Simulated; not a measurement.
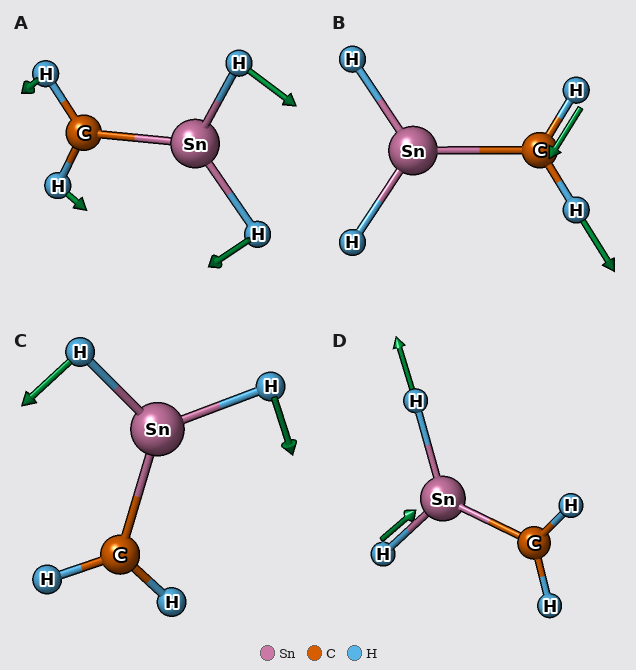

4 normal modes of one molecule or complex, as arrows. Harmonic vibrations computed with RKS PBE0-D4/def2-TZVP, core potentials on Sn at a stationary point of the same level.

Match the panels to the wavenumbers 369 cm⁻¹, 679 cm⁻¹, 1984 cm⁻¹, 3290 cm⁻¹.

A: 369 cm⁻¹, C–Sn–H bending
B: 3290 cm⁻¹, out-of-phase stretching of 2 C–H bonds
C: 679 cm⁻¹, H–Sn–H bending
D: 1984 cm⁻¹, out-of-phase stretching of 2 Sn–H bonds

Time and hardware: the PBE0-D4/def2-TZVP vibrational analysis behind this (6 atoms in its input) took 35 s of wall time on 2 threads (processor not recorded). The program was a development build.
